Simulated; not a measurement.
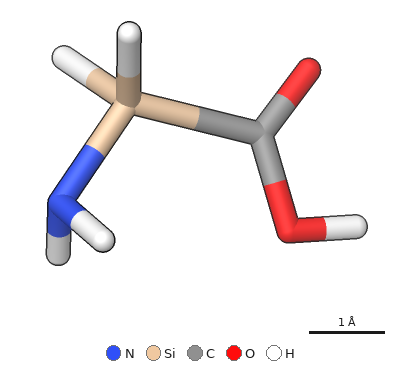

Starting structure of CH5NO2Si. The picture is a stick view, seen at a tilt.

The run was meant to prepare an end point of a later path (inversion) calculation, from a guessed geometry; whether the relaxed structure still is that end point isn't judged here.

Method: RKS PBE/def2-SVP.

The input:
```yaml
crystal:
  periodic: [false, false, false]
  atoms:
    - { symbol: "N", position_ang: [1.2356, 1.2264, 0.455] }
    - { symbol: Si, position_ang: [0.2992, -0.1248, 0.922] }
    - { symbol: C, position_ang: [-0.8534, -0.7891, -0.4748] }
    - { symbol: O, position_ang: [-1.4362, -1.7691, -0.2667] }
    - { symbol: O, position_ang: [-0.844, -0.1663, -1.6801] }
    - { symbol: H, position_ang: [0.5181, 1.9889, 0.1324] }
    - { symbol: H, position_ang: [1.7492, 1.0315, -0.3839] }
    - { symbol: H, position_ang: [1.3694, -1.0942, 1.3209] }
    - { symbol: H, position_ang: [-0.4724, 0.3222, 2.1524] }
    - { symbol: H, position_ang: [-1.4824, -0.6768, -2.1742] }
basis:
  gaussian: { orbitals: def2-SVP }
hamiltonian:
  xc: pbe
relax:
  f_tol: 0.015
  max_steps: 40
```

Launched with:
```bash
dft run input.yaml --threads 2 --pin off --max-ram 3072MiB --backend cpu --events-out ev --progress --plain --runs-dir out
```

### Predict the outcome.

After 7 geometry steps the energy has fallen by 0.594 eV. Largest force component: 5 eV/Å at the start, 0.0055 eV/Å at the end. The largest move after the best rigid fit is that of H6, 0.33 Å. By element the largest moves are H 0.33 Å, O 0.17 Å, N 0.11 Å, C 0.11 Å, Si 0.08 Å. Some distances before and after: N1–H6 1.096 → 1.024 Å, C3–O4 1.159 → 1.219 Å, O5–H10 0.955 → 0.988 Å, N1–Si2 1.709 → 1.741 Å. Bond angles that change, for instance: Si2–N1–H6 105.8° → 118.1°, C3–Si2–H8 113.4° → 104.2°, N1–Si2–H8 101.1° → 108.7°. Cost: 11 s on 2 threads of AMD EPYC 7B13 (Zen 3), on a shared host, peak memory 0.17 GiB.

Final geometry:

```xyz
10

N     1.2403    1.3310    0.4221
Si    0.3232   -0.0822    0.8597
C    -0.8746   -0.8888   -0.4458
O    -1.5327   -1.8833   -0.1952
O    -0.9248   -0.2627   -1.6534
H     0.7328    2.2059    0.2639
H     1.9776    1.2296   -0.2809
H     1.2784   -1.1840    1.2139
H    -0.5702    0.2656    2.0142
H    -1.5669   -0.7824   -2.1954
```

The end point in the same view:

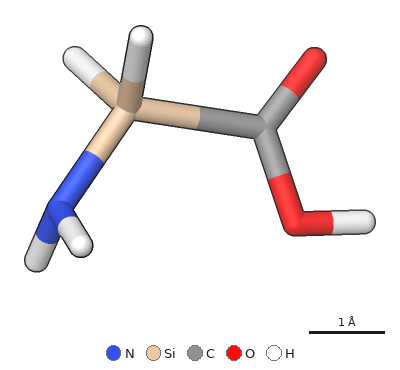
